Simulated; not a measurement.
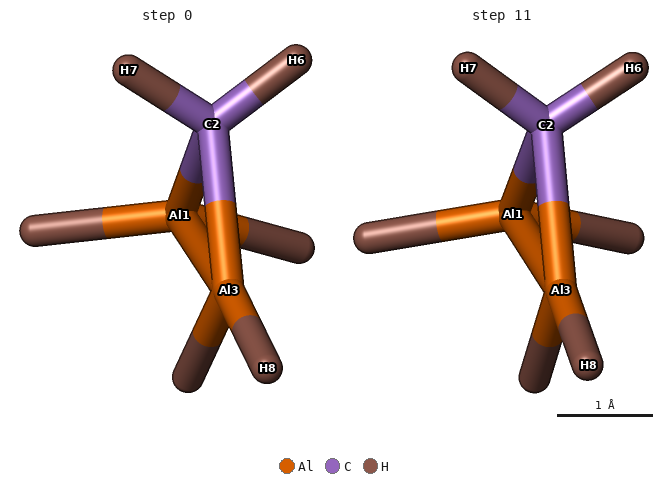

The structure of CH$_{6}$Al$_{2}$ before (left) and after (right) a relaxation, at one scale.

The picture is a stick view, seen from a free direction.

Theory: RKS PBE0-D4/def2-TZVP. (force threshold 0.005 eV/Å; at most 200 steps)

### Describe what moved and what it gained.

The largest move after the best rigid fit is that of an H atom, 0.15 Å. Largest moves by element: H 0.15 Å, Al 0.02 Å, C 0.01 Å. Near-neighbour distances that change, for instance: Al–C 2.010 → 1.988 Å, Al–H 1.680 → 1.661 Å, Al–Al 2.682 → 2.664 Å, Al–H 1.607 → 1.591 Å. Bond angles that change, for instance: Al–Al–H 109.4° → 112.7°, Al–Al–H 116.1° → 112.8°, Al–C–H 118.9° → 115.6°. After 11 geometry steps the energy has fallen by 0.023 eV. The largest force component goes from 0.35 to 0.0028 eV/Å. The run took 35 s on 2 threads of Arm Neoverse V2, with other jobs on the host.
